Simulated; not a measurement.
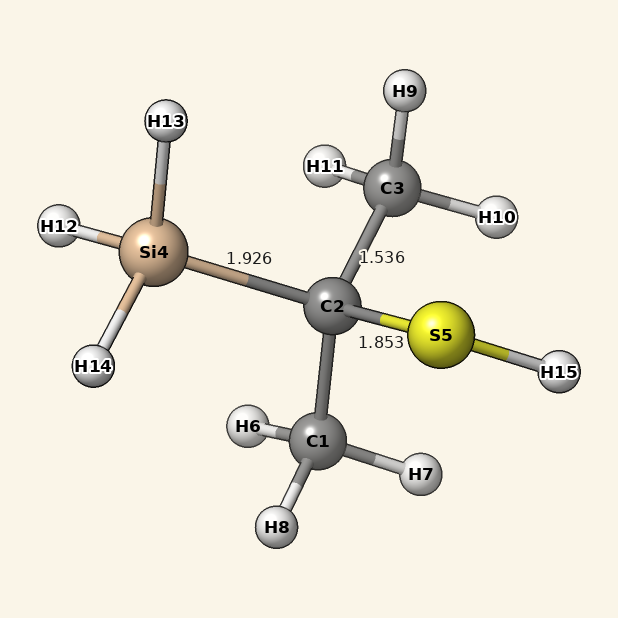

Bond lengths are marked in Å; every bond is drawn as one stick. The geometry was computed by an optimisation with PBE-D4/def2-SVP. No frequency run is at hand to confirm it as a minimum.

> Which of the marked bonds are single, double, triple or aromatic?

C2–C3 single; C2–Si4 single; C2–S5 single.

> Give the structure as SMILES.

CC(C)([SiH3])S

The calculation behind this (15 atoms in its input) took 24 s on 2 threads of AMD EPYC 7R13. The host was shared, and the program was a development build.
